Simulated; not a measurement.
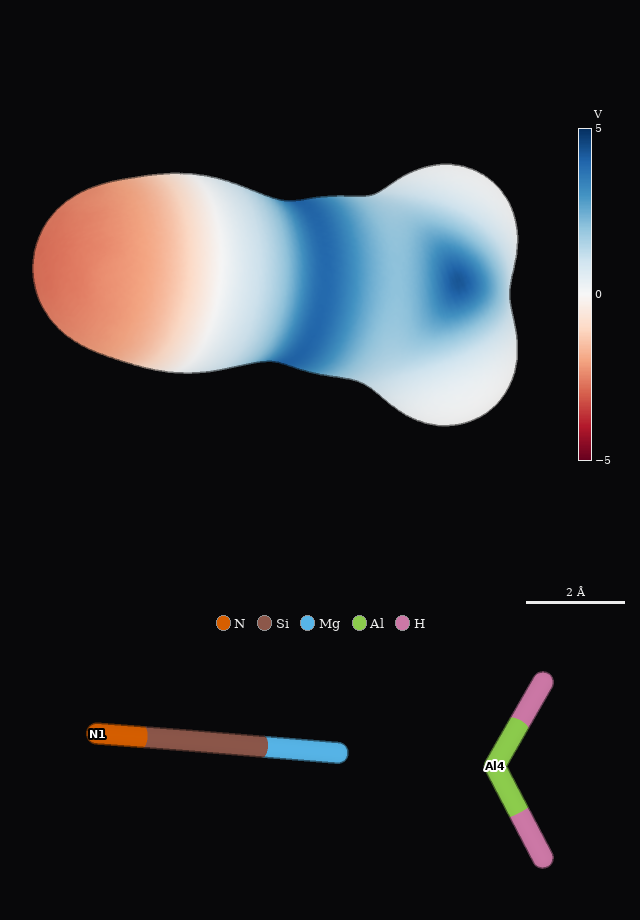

Figure 1: AlH$_{2}$MgNSi. The molecular electrostatic potential painted on the density surface at 0.002 e/bohr³, seen at a tilt; red is negative and blue positive. The bare structure is drawn below in the same view.

Geometry: PBE0-D4/def2-TZVP.

All numbers below come from RKS PBE0-D4/def2-TZVPP.

```xyz
6

N     1.8893   -3.8595    1.8310
Si    1.2618   -2.5580    1.2229
Mg    0.2095   -0.4216    0.2044
Al   -0.8957    1.8228   -0.8680
H    -0.7057    2.1887   -2.4065
H    -1.7590    2.8276    0.0162
```

Question: Describe the electrostatic potential map.

Answer: The most negative region (about −2.7 V, or −62 kcal/mol for a unit charge) lies over N1, the most positive (about +4.1 V, or +95 kcal/mol for a unit charge) over Al4. N1 is a likely acceptor of a hydrogen bond.

Cost: the PBE0-D4/def2-TZVPP run behind this (6 atoms in its input) took 2.7 s of wall time on 2 threads of AMD EPYC 7R43. The host was shared, so the time is rough. The program was a development build.
